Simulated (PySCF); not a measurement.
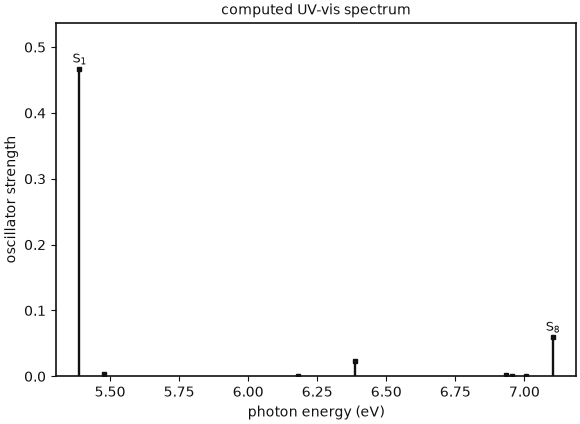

Vertical TDDFT excitations, ωB97X-D/def2-SVPD, PySCF 2.14.0, at a GFN2-xTB geometry (no frequency check), gas phase. Only the first 8 singlet excitations are included.

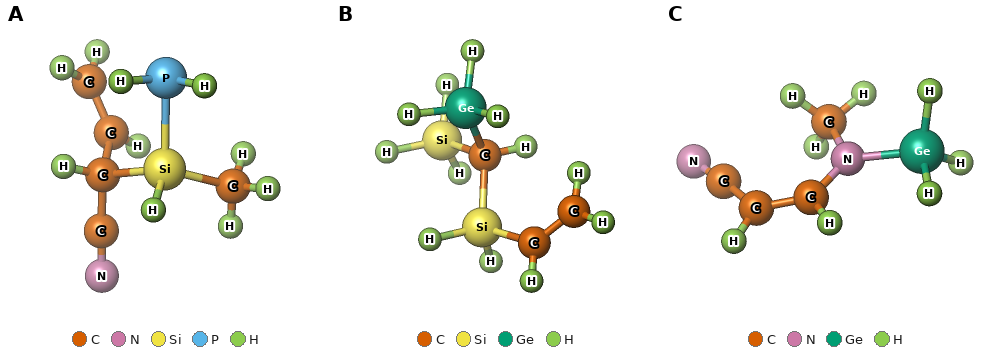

Which molecule gives this spectrum? The candidates are drawn in the second picture.

Structure C, C₄H₈GeN₂, SMILES C[N]([GeH3])/C=C\C#N, singlet. Its lowest singlet lies at 5.39 eV (f = 0.467) and the brightest of those computed is S1 at 5.39 eV (230 nm), f = 0.467, mainly HOMO → LUMO (96 %).

Caveats: the tight-binding geometry is rougher than a DFT one and adds to the error; one conformer of a flexible molecule; core orbitals are frozen in the response.

Run times: 3 timed runs behind this (TDDFT wB97X-D/def2-SVPD; inputs of 15 to 18 atoms) took 2.1 to 3.2 min of wall time each, on one thread of Intel Xeon at 2.5 GHz. The hosts were shared, so the times are rough.
